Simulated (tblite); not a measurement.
Geometry relaxation of C8H11NO

System: C8H11NO, SMILES C=CCC#CC(=O)NCC.
Method: GFN2-xTB geometry optimisation, gas phase (tblite 0.8.0).

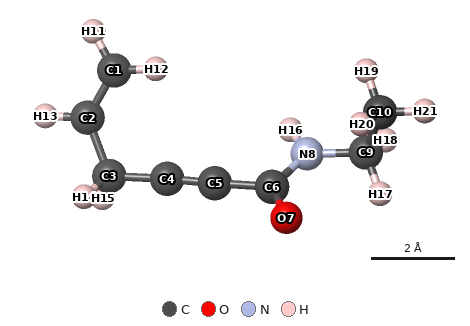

The starting structure (ball-and-stick view, seen at a tilt; atoms are numbered from 1 in the order of the input).

The input:
```
{"job": {"xc": "GFN2-xTB", "basis": "xTB", "kind": "relax"}, "charge": 0, "multiplicity": 1}
C     -2.917300     1.387200    -1.513600
C     -3.676200     0.673800    -0.672200
C     -3.208900    -0.187500     0.495500
C     -1.761700    -0.298300     0.606900
C     -0.570600    -0.417400     0.742100
C      0.858200    -0.548100     0.863100
O      1.389500    -0.410400     1.957200
N      1.531900    -0.815200    -0.299400
C      2.965800    -0.980500    -0.354500
C      3.660100     0.357200    -0.510300
H     -3.398200     1.964500    -2.306500
H     -1.848000     1.435300    -1.443100
H     -4.756700     0.691900    -0.793200
H     -3.628200     0.233200     1.414200
H     -3.655600    -1.174700     0.373700
H      0.981600    -0.902100    -1.141500
H      3.304900    -1.473700     0.559800
H      3.185200    -1.631400    -1.208000
H      3.332400     0.871600    -1.419300
H      3.458900     1.021000     0.338700
H      4.744000     0.220800    -0.571700
```

The first line tells a small driver script what to run in tblite; the rest is the geometry in Å.

Launch command:
```bash
OMP_NUM_THREADS=1 python <driver script> task.json out
```

The program's output:
```
step      E/eV     max force
  0    -806.42225    1.248
  1    -806.46354    0.863
  2    -806.48504    0.407
  3    -806.49592    0.285
  4    -806.49899    0.720
  5    -806.50227    0.374
  6    -806.50448    0.212
  7    -806.50701    0.109
  8    -806.50950    0.154
  9    -806.51114    0.113
 10    -806.51258    0.088
 11    -806.51397    0.122
 12    -806.51514    0.098
 13    -806.51609    0.077
 14    -806.51690    0.061
 15    -806.51766    0.060
 16    -806.51832    0.060
 17    -806.51889    0.067
 18    -806.51947    0.061
 19    -806.52008    0.058
 20    -806.52066    0.052
 21    -806.52113    0.040
 22    -806.52151    0.039
 23    -806.52151    0.039
 24    -806.52169    0.032
 25    -806.52195    0.209
 26    -806.52214    0.139
 27    -806.52229    0.061
 28    -806.52244    0.033
 29    -806.52278    0.095
 30    -806.52299    0.074
 31    -806.52318    0.039
 32    -806.52340    0.046
 33    -806.52364    0.089
 34    -806.52390    0.086
 35    -806.52419    0.043
 36    -806.52452    0.056
 37    -806.52486    0.077
 38    -806.52524    0.081
 39    -806.52565    0.050
 40    -806.52612    0.061
 41    -806.52668    0.093
 42    -806.52735    0.104
 43    -806.52819    0.104
 44    -806.52932    0.125
 45    -806.53087    0.164
 46    -806.53253    0.162
 47    -806.53383    0.100
 48    -806.53469    0.077
 49    -806.53519    0.074
 50    -806.53569    0.102
 51    -806.53622    0.080
 52    -806.53693    0.063
 53    -806.53716    0.045
 54    -806.53747    0.035
 55    -806.53776    0.046
 56    -806.53814    0.043
 57    -806.53851    0.060
 58    -806.53882    0.061
 59    -806.53918    0.052
 60    -806.53953    0.056
 61    -806.54013    0.053
 62    -806.54035    0.039
 63    -806.54072    0.038
 64    -806.54104    0.041
 65    -806.54145    0.045
 66    -806.54179    0.047
 67    -806.54210    0.034
 68    -806.54238    0.032
 69    -806.54263    0.058
 70    -806.54284    0.031
 71    -806.54298    0.025
 72    -806.54307    0.020
 73    -806.54316    0.024
 74    -806.54326    0.026
 75    -806.54335    0.017
 76    -806.54343    0.018
 77    -806.54351    0.020
 78    -806.54361    0.030
 79    -806.54372    0.038
 80    -806.54380    0.030
 81    -806.54385    0.016
 82    -806.54389    0.012
 83    -806.54392    0.014
 84    -806.54397    0.021
 85    -806.54401    0.019
 86    -806.54406    0.015
 87    -806.54410    0.012
 88    -806.54413    0.010
 89    -806.54415    0.014
 90    -806.54417    0.006
 91    -806.54417    0.017
 92    -806.54418    0.015
 93    -806.54419    0.011
 94    -806.54421    0.008
 95    -806.54422    0.010
 96    -806.54424    0.009
 97    -806.54426    0.009
 98    -806.54428    0.011
 99    -806.54431    0.013
100    -806.54434    0.012
101    -806.54437    0.012
102    -806.54439    0.011
103    -806.54442    0.012
104    -806.54445    0.014
105    -806.54449    0.016
106    -806.54453    0.015
107    -806.54457    0.012
108    -806.54460    0.007
109    -806.54462    0.006
110    -806.54462    0.008
111    -806.54463    0.008
112    -806.54464    0.006
113    -806.54465    0.005
114    -806.54465    0.005
115    -806.54465    0.004
```

Trajectory as extended XYZ (Å, eV, eV/Å), 5 of the 12 frames kept, from step=0 to step=115:
```
21
Properties=species:S:1:pos:R:3:forces:R:3 step=0 energy=-806.42225
C    -2.9173    1.3872   -1.5136   -1.0670  -0.4280   0.4850
C    -3.6762    0.6738   -0.6722    0.6590   0.3860  -0.3730
C    -3.2089   -0.1875    0.4955    0.1110   0.5420  -0.5230
C    -1.7617   -0.2983    0.6069   -0.2690  -0.0530   0.0800
C    -0.5706   -0.4174    0.7421   -0.2430  -0.0650  -0.6640
C     0.8582   -0.5481    0.8631    0.5450   0.1560   0.6390
O     1.3895   -0.4104    1.9572    0.0760  -0.1790  -0.6640
N     1.5319   -0.8152   -0.2994   -0.7910  -0.0280   0.6130
C     2.9658   -0.9805   -0.3545   -0.1540  -0.1080  -0.1560
C     3.6601    0.3572   -0.5103    0.4610   0.5950  -0.0640
H    -3.3982    1.9645   -2.3065    0.3240  -0.2370   0.3410
H    -1.8480    1.4353   -1.4431    0.0840  -0.0520   0.0300
H    -4.7567    0.6919   -0.7932    0.1710  -0.0580   0.0510
H    -3.6282    0.2332    1.4142    0.0980   0.0600   0.0730
H    -3.6556   -1.1747    0.3737    0.0990  -0.2020  -0.0190
H     0.9816   -0.9021   -1.1415    0.1580   0.0440   0.0400
H     3.3049   -1.4737    0.5598   -0.1010   0.0510   0.0690
H     3.1852   -1.6314   -1.2080    0.0710   0.0350   0.0640
H     3.3324    0.8716   -1.4193    0.0150  -0.1410   0.1290
H     3.4589    1.0210    0.3387   -0.0540  -0.2960  -0.1500
H     4.7440    0.2208   -0.5717   -0.1940  -0.0210   0.0010
21
Properties=species:S:1:pos:R:3:forces:R:3 step=31 energy=-806.52318
C    -2.9142    1.3661   -1.4858   -0.0070  -0.0060   0.0170
C    -3.6808    0.6722   -0.6677   -0.0070   0.0090  -0.0070
C    -3.2038   -0.1685    0.4817   -0.0040  -0.0090   0.0130
C    -1.7672   -0.2793    0.5919    0.0210  -0.0010  -0.0030
C    -0.5717   -0.3964    0.6515   -0.0060  -0.0090  -0.0030
C     0.8516   -0.5493    0.8506   -0.0060  -0.0080  -0.0240
O     1.3851   -0.4600    1.9361    0.0140  -0.0210  -0.0020
N     1.5095   -0.8386   -0.3024    0.0070   0.0090   0.0080
C     2.9481   -0.9790   -0.3447   -0.0050   0.0080   0.0080
C     3.6503    0.3653   -0.5232   -0.0060  -0.0050  -0.0050
H    -3.3312    1.9548   -2.2846    0.0220   0.0020  -0.0090
H    -1.8422    1.3754   -1.3805    0.0090   0.0080  -0.0120
H    -4.7567    0.6778   -0.7804   -0.0270   0.0170  -0.0230
H    -3.5970    0.2523    1.4141   -0.0100  -0.0040   0.0170
H    -3.6192   -1.1774    0.3778   -0.0120  -0.0140   0.0180
H     1.0041   -0.7989   -1.1733    0.0120   0.0120   0.0120
H     3.2542   -1.4240    0.6056   -0.0010   0.0000  -0.0020
H     3.2047   -1.6592   -1.1614   -0.0010   0.0020   0.0230
H     3.3160    0.8553   -1.4359    0.0160   0.0000  -0.0020
H     3.4254    1.0089    0.3238    0.0020   0.0040  -0.0200
H     4.7260    0.2195   -0.5754   -0.0120   0.0070  -0.0040
21
Properties=species:S:1:pos:R:3:forces:R:3 step=62 energy=-806.54035
C    -2.8360    1.3382   -1.4541   -0.0140   0.0100  -0.0080
C    -3.6635    0.6825   -0.6634    0.0060  -0.0010  -0.0040
C    -3.2518   -0.1617    0.5111    0.0120   0.0120  -0.0090
C    -1.8240   -0.3639    0.6082    0.0220  -0.0070   0.0020
C    -0.6310   -0.5190    0.6206   -0.0040  -0.0220   0.0240
C     0.7784   -0.7365    0.8480    0.0180   0.0100   0.0330
O     1.2406   -0.9190    1.9558    0.0070  -0.0110  -0.0150
N     1.5151   -0.7270   -0.2911   -0.0190  -0.0010   0.0050
C     2.9495   -0.8885   -0.2821   -0.0060  -0.0080   0.0110
C     3.6757    0.4063   -0.6342   -0.0070  -0.0120  -0.0070
H    -3.1940    1.9402   -2.2715    0.0040  -0.0050  -0.0120
H    -1.7680    1.3033   -1.3109   -0.0310   0.0010   0.0030
H    -4.7334    0.7346   -0.8212    0.0130   0.0000   0.0150
H    -3.5975    0.3182    1.4347   -0.0220  -0.0110  -0.0100
H    -3.7401   -1.1413    0.4503   -0.0030   0.0240  -0.0130
H     1.0606   -0.5371   -1.1702    0.0000   0.0130  -0.0050
H     3.2127   -1.2016    0.7305    0.0160  -0.0140   0.0110
H     3.2256   -1.6813   -0.9859    0.0140   0.0040   0.0040
H     3.4140    0.7309   -1.6399    0.0010   0.0210   0.0130
H     3.4080    1.1898    0.0715   -0.0010  -0.0120  -0.0300
H     4.7501    0.2498   -0.5884   -0.0070   0.0060  -0.0070
21
Properties=species:S:1:pos:R:3:forces:R:3 step=83 energy=-806.54392
C    -2.8334    1.3462   -1.4719    0.0000  -0.0030   0.0030
C    -3.6533    0.6958   -0.6696    0.0000  -0.0030   0.0010
C    -3.2402   -0.1537    0.4999   -0.0030  -0.0020  -0.0010
C    -1.8143   -0.3655    0.6110   -0.0090  -0.0010   0.0070
C    -0.6272   -0.5509    0.6655   -0.0020   0.0060   0.0060
C     0.7799   -0.7925    0.8865   -0.0060   0.0080  -0.0090
O     1.2424   -1.0504    1.9782    0.0080  -0.0070   0.0090
N     1.5130   -0.7127   -0.2525    0.0070   0.0040  -0.0100
C     2.9474   -0.8742   -0.2651    0.0020  -0.0030   0.0000
C     3.6626    0.4125   -0.6648    0.0000  -0.0030   0.0040
H    -3.1976    1.9433   -2.2902    0.0070   0.0010   0.0040
H    -1.7650    1.3089   -1.3376   -0.0010  -0.0020  -0.0040
H    -4.7246    0.7514   -0.8150    0.0020   0.0020   0.0010
H    -3.5975    0.3140    1.4252   -0.0030   0.0020  -0.0070
H    -3.7292   -1.1318    0.4239   -0.0030   0.0010  -0.0030
H     1.0545   -0.4638   -1.1149    0.0070  -0.0020  -0.0020
H     3.2296   -1.1664    0.7492    0.0040   0.0040  -0.0020
H     3.2169   -1.6821   -0.9550   -0.0030  -0.0040   0.0000
H     3.3970    0.7044   -1.6794   -0.0080  -0.0060   0.0040
H     3.3921    1.2193    0.0119    0.0000   0.0020   0.0060
H     4.7380    0.2650   -0.6175    0.0010   0.0060  -0.0080
21
Properties=species:S:1:pos:R:3:forces:R:3 step=115 energy=-806.54465
C    -2.8106    1.3374   -1.4742    0.0020   0.0010   0.0010
C    -3.6414    0.7027   -0.6706    0.0010   0.0010   0.0020
C    -3.2429   -0.1595    0.4946    0.0010  -0.0010   0.0020
C    -1.8184   -0.3742    0.6185    0.0020  -0.0010   0.0010
C    -0.6308   -0.5555    0.6799    0.0000   0.0010   0.0020
C     0.7768   -0.7979    0.8997    0.0000  -0.0010  -0.0010
O     1.2404   -1.0656    1.9887    0.0020   0.0010  -0.0010
N     1.5096   -0.7069   -0.2387   -0.0010   0.0000  -0.0010
C     2.9442   -0.8678   -0.2584   -0.0030  -0.0010  -0.0010
C     3.6505    0.4179   -0.6758   -0.0020   0.0000   0.0000
H    -3.1640    1.9463   -2.2884    0.0000   0.0000  -0.0010
H    -1.7428    1.2759   -1.3451    0.0020  -0.0030   0.0010
H    -4.7118    0.7823   -0.8111    0.0000   0.0010  -0.0020
H    -3.6097    0.3002    1.4200   -0.0030   0.0000  -0.0010
H    -3.7339   -1.1354    0.4030    0.0020   0.0000  -0.0010
H     1.0504   -0.4559   -1.1002   -0.0010   0.0000   0.0000
H     3.2351   -1.1516    0.7557    0.0010   0.0010  -0.0030
H     3.2094   -1.6808   -0.9443    0.0000  -0.0010   0.0010
H     3.3421    0.7180   -1.6758    0.0000  -0.0010  -0.0010
H     3.4125    1.2208    0.0176   -0.0010   0.0020   0.0000
H     4.7264    0.2664   -0.6772   -0.0010   0.0000   0.0040
```

Results in brief:

| quantity | value |
| --- | --- |
| outcome | converged |
| total energy | −806.5447 eV |
| hardware | 1 CPU thread, shared host |
| wall time | 0.94 s |
| peak memory | 0.18 GiB |

Hardware: one thread of Arm Neoverse V1. The machine was shared with other jobs.
